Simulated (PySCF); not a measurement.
## Electronic structure of C$_{3}$H$_{11}$NO$_{2}$Si$_{3}$ (SMILES C/C(C=O)=N\[SiH2][SiH2]O[SiH3]) in real space

```xyz
20

C     1.8544   -1.2255    0.1872
C     1.4845    0.2234    0.1982
C     1.6916    0.9642    1.4663
O     2.1565    0.4924    2.4732
N     1.0131    0.8801   -0.7766
Si    0.3434    0.4981   -2.2934
Si   -1.8821    0.0868   -1.8027
O    -2.0085   -0.2235   -0.2167
Si   -2.0380   -0.0519    1.3956
H     2.5091   -1.4513    1.0257
H     2.3342   -1.4845   -0.7541
H     0.9461   -1.8208    0.2821
H     1.3810    2.0220    1.4028
H     0.6050    1.7206   -3.0542
H     0.9385   -0.6293   -3.0371
H    -2.7815    1.2050   -2.0966
H    -2.4078   -1.1333   -2.4231
H    -1.1633   -1.1043    1.9062
H    -1.5494    1.2850    1.7211
H    -3.4320   -0.2425    1.7894
```

Geometry: GFN2-xTB.

Theory: PySCF 2.14.0, PBE0/pcSseg-1, SCF density, gas phase, non-relativistic.

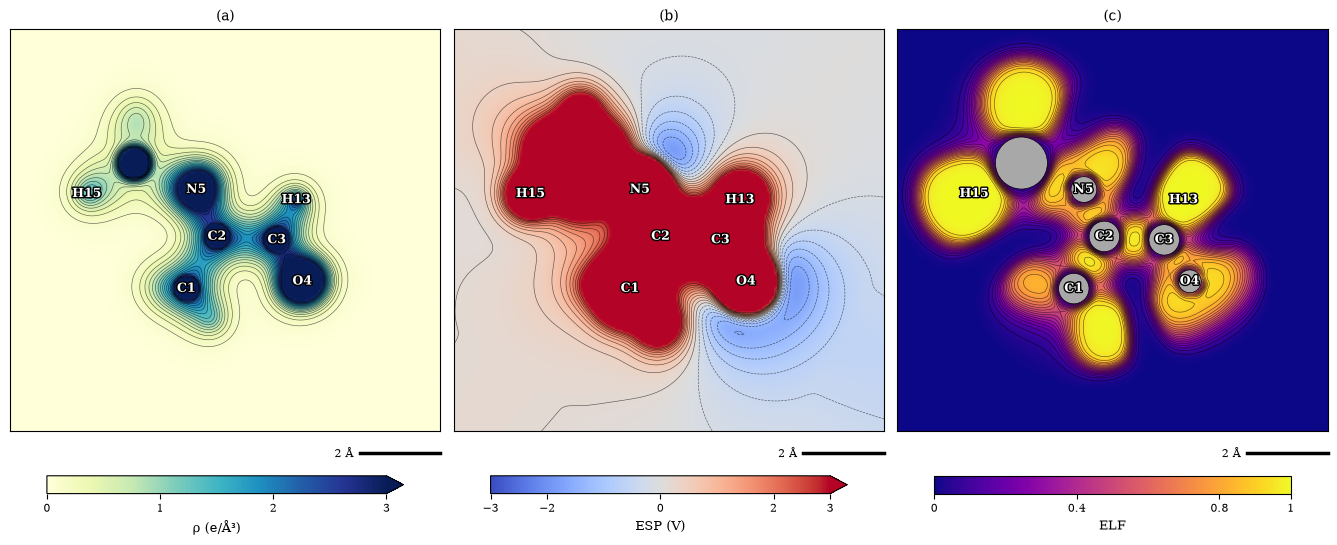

Figure 1. (a) total electron density; (b) electrostatic potential; (c) electron localisation function on the plane of atoms C3, C2 and N5. Grey discs cover the atomic cores in the ELF map.

Interpret the plot.

Answer.
- The section cuts through C, O, N and H sites.
- C–O (1.21 Å): the density is about 3.3 e/Å³ at the midpoint; the ELF peaks at about 0.85 between the atoms (a multiple bond).
- C–N (1.27 Å): ρ at the midpoint is about 2.8 e/Å³; the ELF peaks at about 0.90 between the atoms; a short, multiple covalent bond.
- C–C (1.48 Å): the density is about 1.9 e/Å³ at the midpoint; the ELF peaks at about 0.95 between the atoms; a covalent bond.
- C–H (1.10 Å): ρ is about 2.1 e/Å³ halfway; the ELF climbs to about 1 towards the hydrogen, as it does in any bond to H: a covalent bond by its length.
- The ELF also peaks beside O4 and N5, away from the bonds: lone-pair regions.
- In this plane, outside the dense part of the molecule, the potential is most negative (−1.8 V) near N5.

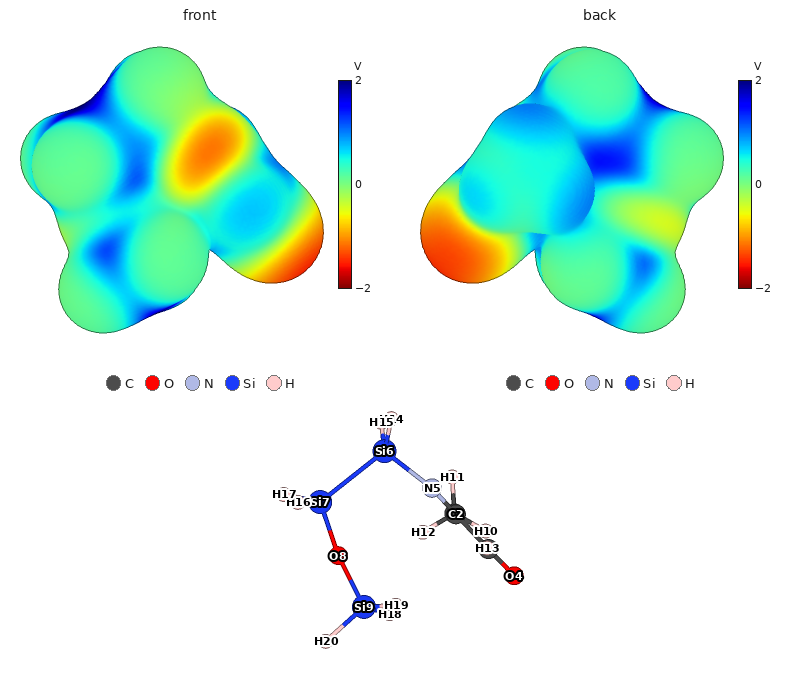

Figure 2. The molecular electrostatic potential painted on the density surface at 0.002 e/bohr³, seen from the front and from behind; the colour scale runs from red (negative) to blue (positive). The bare structure is drawn below in the same view.

Where is the surface potential most negative and most positive?

Answer. The most negative region (about −1.4 V) lies over O4, the most positive (about +1.9 V) over Si6, Si7 and Si9. O4 is a likely acceptor of a hydrogen bond.

What dipole moment does the calculation give?

Answer. Its dipole moment is 1.90 D.

Cost: the PBE0/pcSseg-1 NMR shielding run behind this (20 atoms in its input) took 2.3 min (wall time) on one thread of Arm Neoverse N1, with a peak memory of 1 GiB. The host was shared with other jobs, which can slow a run.
